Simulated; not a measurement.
# Calculations on BSiH6

Part 1: Relaxation

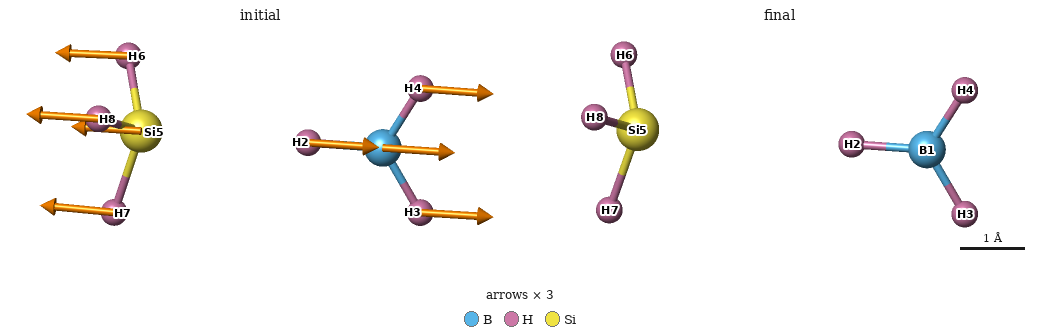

The structure of BSiH6 (multiplicity 2) before (left) and after (right) a relaxation, at one scale. The orange arrows give the displacements, magnified 3 times.

The picture is a ball-and-stick view, seen at a tilt.

The run was meant to prepare an end point of a later path (reaction) calculation, from a guessed geometry; whether the relaxed structure still is that end point isn't judged here.

The calculation used an electronic-structure code, UKS B3LYP-D4/def2-SVP.

Input
```yaml
crystal:
  periodic: [false, false, false]
  atoms:
    - { symbol: B, position_ang: [-0.000933, 2.7e-05, -0.284435] }
    - { symbol: H, position_ang: [-0.001135, 0.000489, 0.914771] }
    - { symbol: H, position_ang: [1.044132, 7.5e-05, -0.882675] }
    - { symbol: H, position_ang: [-1.045675, 0.000127, -0.883213] }
    - { symbol: Si, position_ang: [0.00243, -0.000449, 3.582608] }
    - { symbol: H, position_ang: [-0.773848, -1.20577, 4.019475] }
    - { symbol: H, position_ang: [1.431798, -0.067666, 4.027497] }
    - { symbol: H, position_ang: [-0.656769, 1.273167, 4.018172] }
magnetization:
  spin_polarized: true
  initial_magnetization: 1
basis:
  gaussian: { orbitals: def2-SVP }
hamiltonian:
  xc: b3lyp
  dispersion: d4
relax:
  f_tol: 0.03
  max_steps: 50
```

Launched with:
```bash
dft run input.yaml --threads 1 --pin off --max-ram 2048MiB --backend cpu --events-out ev --progress --plain --runs-dir out
```

**Summarise the run.**

After 4 geometry steps the energy has fallen by 1.43 kcal/mol. Largest force component: 0.29 eV/Å at the start, 0.024 eV/Å at the end. The largest move after the best rigid fit is that of H7, 0.40 Å. Largest moves by element: H 0.40 Å, B 0.39 Å, Si 0.38 Å. Some distances before and after: Si5–H6 1.499 → 1.493 Å, B1–H2 1.199 → 1.205 Å. The run took 13 s on 1 thread of Arm Neoverse V1 (shared host), peak memory 0.13 GiB.

Limits of the set-up: the start holds two separate molecules, 2.7 Å apart at their closest, whose relative position is a soft coordinate.

Part 2: Relaxation

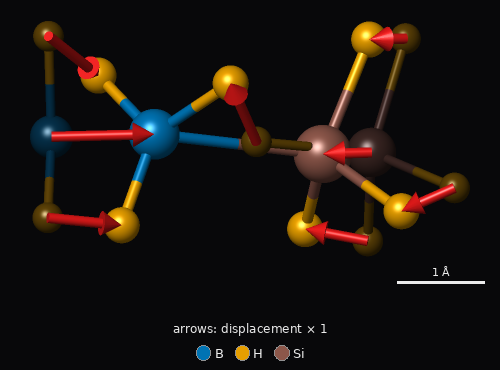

This is a relaxation of BSiH6 (multiplicity 2). The starting structure is drawn faded, the final one solid; red arrows show the displacements, at their true length. The two geometries are superimposed by the best rigid fit.

A ball-and-stick model, seen at a tilt.

The run was meant to prepare an end point of a later path (reaction) calculation, from a guessed geometry; whether the relaxed structure still is that end point isn't judged here.

The calculation used an electronic-structure code, UKS B3LYP-D4/def2-SVP. (collinear spin; force threshold 0.03 eV/Å; at most 50 steps)

**What happened in the run?**

Over 16 accepted moves (17 points after the start) the energy falls by 1.377 eV. The largest force component goes from 0.52 to 0.03 eV/Å. The line search rejected the trial step at point 15 of the run, counted from 0. The atom that moves furthest after the best rigid fit is an H atom (1.23 Å). Largest moves by element: H 1.23 Å, B 1.19 Å, Si 0.57 Å. Among the contacts that change: B–Si 3.807 → 2.134 Å, B–H 2.386 → 1.252 Å, H–Si 1.473 → 2.008 Å, H–Si 1.489 → 1.501 Å. New bonds form, among them: B–H (2.39 → 1.25 Å), B–Si (3.81 → 2.13 Å). Bonds break, among them: H–Si (1.47 → 2.01 Å). Bond angles that change, for instance: H–B–H 127.3° → 123.8°. Cost: 48 s on 1 thread of Arm Neoverse V1 (shared host), peak memory 0.13 GiB.

Limits of the set-up: the start holds two separate molecules, 2.4 Å apart at their closest, whose relative position is a soft coordinate.

Part 3: Path

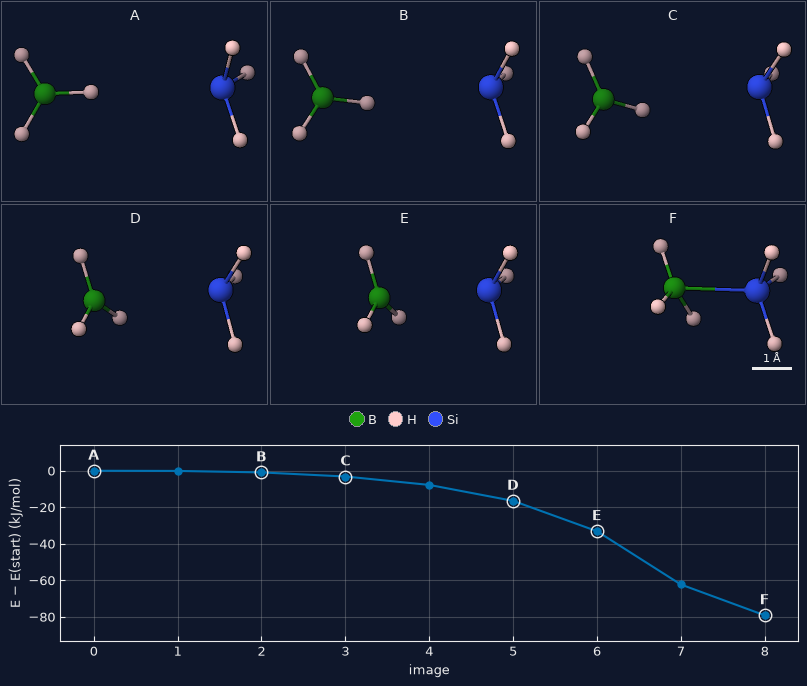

NEB run on BSiH6 (multiplicity 2), made up at the start of BH3 and SiH3. Images are numbered from 0 (start) to 8 (end). Frames A to F are images 0, 2, 3, 5, 6, 8. A ball-and-stick model, seen at a tilt.

Theory: UKS B3LYP-D4/def2-SVP. Run with 7 movable images; climbing image; force threshold 0.05 eV/Å; iteration limit 60; starting path through a guess of the saddle point.

What happens along the path, and what is the barrier?

Forming: B–Si (4.63 → 2.13 Å). No barrier shows: the energy is highest at the start, and the end lies 79.1 kJ/mol below the start. The band converged in 14 iterations. The largest component of the band force went from 2.1 to 0.027 eV/Å.

Limits of the set-up: the start holds two separate molecules, 3.4 Å apart at their closest, whose relative position is a soft coordinate.
